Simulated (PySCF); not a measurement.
# C5H4F2OS: NMR shielding calculation

- system: C5H4F2OS, SMILES Oc1csc(C(F)F)c1
- method: GIAO B3LYP/pcSseg-1 NMR shielding, non-relativistic, IEF-PCM chloroform (PySCF 2.14.0)

The geometry comes from this level: GFN2-xTB. Figures and captions count atoms from 1; the log counts them from 0 in places.

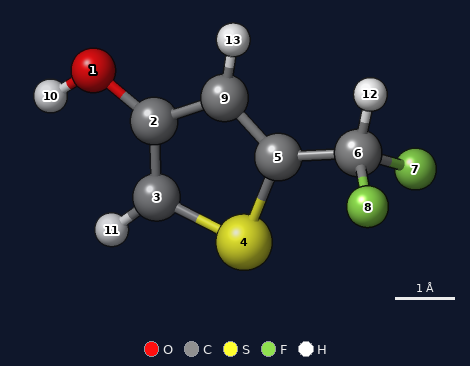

*The structure (ball-and-stick view, seen at a tilt; atoms are numbered from 1 in the order of the input).*

Bond lengths as drawn: C–C 1.36 to 1.49 Å, C–F 1.36 Å, C–H 1.07 to 1.10 Å, C–O 1.35 Å, C–S 1.72 to 1.73 Å and H–O 0.96 Å.

Input
```
{"job": {"xc": "B3LYP", "basis": "pcSseg-1", "solvent": "chloroform", "kind": "nmr", "pop": false}, "charge": 0, "multiplicity": 1}
O     -2.454463     0.646131     1.467602
C     -1.447278     0.193618     0.684038
C     -1.580297    -0.510305    -0.477287
S     -0.064264    -0.903256    -1.179373
C      0.767943    -0.107960     0.108835
C      2.253823    -0.050185     0.153644
F      2.771778     0.560311    -0.944484
F      2.809422    -1.290249     0.177266
C     -0.090682     0.425643     1.022365
H     -3.305529     0.399613     1.088307
H     -2.485631    -0.820848    -0.960927
H      2.615041     0.494454     1.040382
H      0.205747     0.963518     1.903146
```

The first line tells a small driver script what to run in PySCF; the rest is the geometry in Å.

Launched with:
```bash
OMP_NUM_THREADS=1 python <driver script> task.json out
```

The program's output
```
coarse grid: 12792 points
cycle   1  E = -865.7635444407  dE =  1.694e+00  |g| = 9.094e-01  |ddm| = 3.716e+00
cycle   2  E = -865.5909953530  dE =  1.725e-01  |g| = 1.373e+00  |ddm| = 1.628e+00
cycle   3  E = -865.8985152159  dE = -3.075e-01  |g| = 1.108e-01  |ddm| = 1.079e+00
cycle   4  E = -865.9006032231  dE = -2.088e-03  |g| = 6.022e-02  |ddm| = 1.465e-01
cycle   5  E = -865.9014561383  dE = -8.529e-04  |g| = 1.075e-02  |ddm| = 5.705e-02
cycle   6  E = -865.9014760124  dE = -1.987e-05  |g| = 4.912e-03  |ddm| = 1.241e-02
cycle   7  E = -865.9014817101  dE = -5.698e-06  |g| = 1.368e-03  |ddm| = 5.577e-03
final grid: 123696 points
cycle   8  E = -865.9871548576  dE = -3.224e-05  |g| = 7.200e-03  |ddm| = 2.415e-02
cycle   9  E = -865.9871399895  dE =  1.487e-05  |g| = 1.126e-02  |ddm| = 1.414e-02
cycle  10  E = -865.9871652919  dE = -2.530e-05  |g| = 7.819e-04  |ddm| = 9.255e-03
cycle  11  E = -865.9871653971  dE = -1.053e-07  |g| = 3.496e-04  |ddm| = 9.164e-04
cycle  12  E = -865.9871654196  dE = -2.244e-08  |g| = 1.163e-04  |ddm| = 3.555e-04
cycle  13  E = -865.9871654225  dE = -2.959e-09  |g| = 3.136e-05  |ddm| = 1.160e-04
cycle  14  E = -865.9871654227  dE = -2.121e-10  |g| = 9.706e-06  |ddm| = 3.221e-05
```

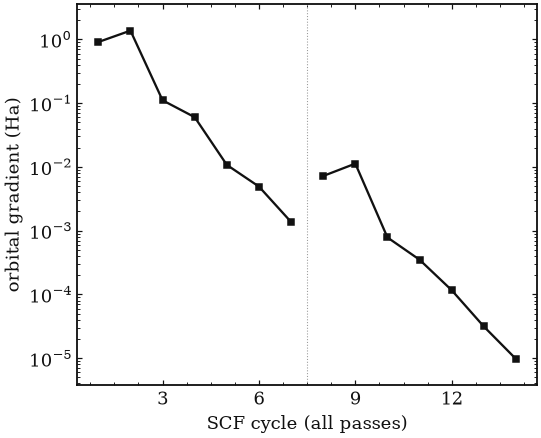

*Convergence of the self-consistent field: orbital gradient against the SCF cycle. The dotted line marks the change from a coarse to the final integration grid.*

The first 7 cycles use a coarse grid, the final grid takes over at cycle 8, and the field converges after 14 cycles in all.

```
converged SCF energy = -865.9871654227

GIAO shielding tensors (ppm)
atom      isotropic    diamagn.    paramagn.     s11        s22        s33       span
  0 O      226.408     385.233    -158.825    150.674    263.070    265.481    114.808
  1 C       19.746     253.472    -233.726    -49.270     20.420     88.088    137.358
  2 C       70.630     263.529    -192.899      0.161     75.195    136.535    136.374
  3 S      308.874    1057.406    -748.531    166.201    343.533    416.888    250.686
  4 C       33.304     266.798    -233.494    -37.712     14.397    123.226    160.938
  5 C       61.410     233.501    -172.091     47.310     61.694     75.227     27.917
  6 F      285.514     471.987    -186.472    185.020    320.644    350.880    165.860
  7 F      285.344     470.976    -185.632    184.820    320.400    350.812    165.991
  8 C       54.850     250.529    -195.679    -16.381     39.773    141.156    157.537
  9 H       26.502      29.568      -3.065     18.304     25.022     36.180     17.876
 10 H       25.362      31.821      -6.459     21.752     26.214     28.120      6.367
 11 H       24.594      26.921      -2.327     21.811     23.751     28.221      6.410
 12 H       24.709      31.859      -7.149     21.871     24.635     27.622      5.751
```

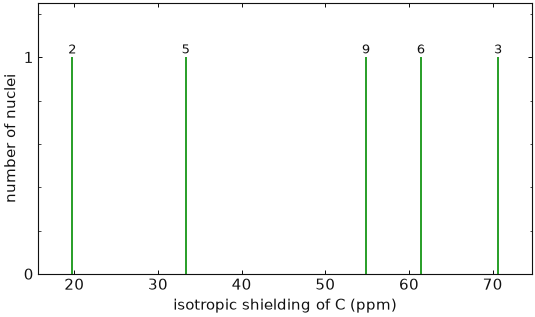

*Isotropic shieldings of the carbon nuclei in this fixed geometry, labelled by atom number; shielding grows to the right, so chemical shift grows to the left.*

The least shielded is C2 (19.7 ppm), the most shielded C3 (70.6 ppm).

Key numbers

| quantity | value |
| --- | --- |
| outcome | converged |
| total energy | −865.987165 hartree |
| HOMO | −6.38 eV |
| LUMO | −1.06 eV |
| dipole moment | 3.63 D |
| isotropic shielding, O | 226.4 ppm |
| isotropic shielding, C | 19.7 to 70.6 ppm |
| isotropic shielding, S | 308.9 ppm |
| isotropic shielding, F | 285.3 to 285.5 ppm |
| isotropic shielding, H | 24.6 to 26.5 ppm |
| hardware | 1 CPU thread, shared host |
| wall time | 19 s |
| peak memory | 0.85 GiB |

Hardware: one thread of Arm Neoverse V2. The machine was shared with other jobs.
